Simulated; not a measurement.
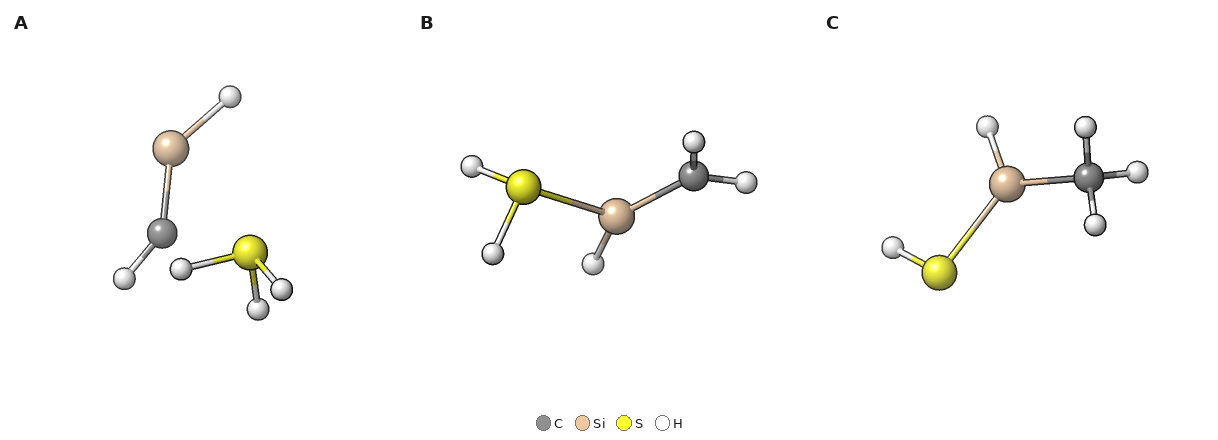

3 stationary structures of one formula. The species has charge +1 and is a spin singlet. Geometries: PBE0-D4/def2-TZVP. Electronic energies: RHF-CCSD(T) (frozen core)/def2-TZVPP, without zero-point energy. No frequency run is at hand to confirm each as a minimum. Each is one conformer, not always the lowest.

> Which structure is the most stable?

C is lowest (Cs); B lies 203.2 kJ/mol above it (Cs), A lies 509.4 kJ/mol above it (C1).

Cost: 3 timed runs behind this (CCSD(T)/def2-TZVPP; inputs of 8 atoms) needed 26 to 35 s of wall time each, on 2 threads of Arm Neoverse V1. The hosts were shared with other jobs. The program was a development build.
